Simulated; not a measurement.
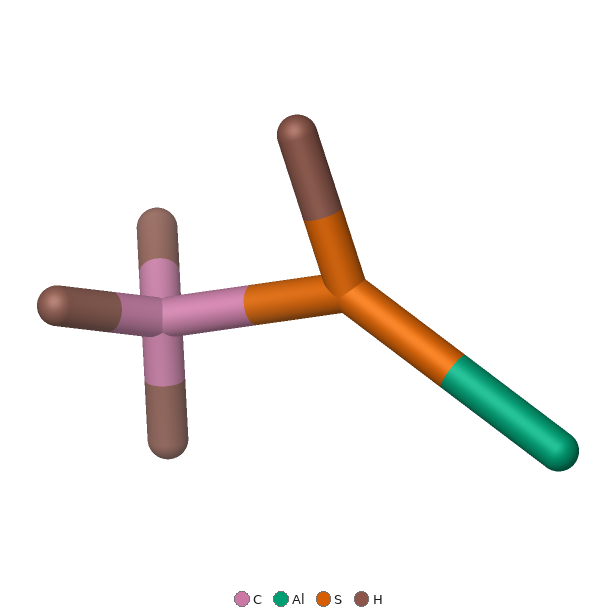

State: charge −1, singlet. The geometry was computed by an optimisation with PBE0-D4/def2-TZVPD. No frequency run is at hand to confirm it as a minimum. Properties computed with RKS PBE-D4/def2-TZVPPD.

Q: Give the dispersion correction at this level.

A: −17.7 kJ/mol.

Cost: the PBE-D4/def2-TZVPPD run behind this (7 atoms in its input) took 3.8 s of wall time on 2 threads of Intel Xeon Platinum 8259CL. The host was shared with other jobs. The program was a development build.
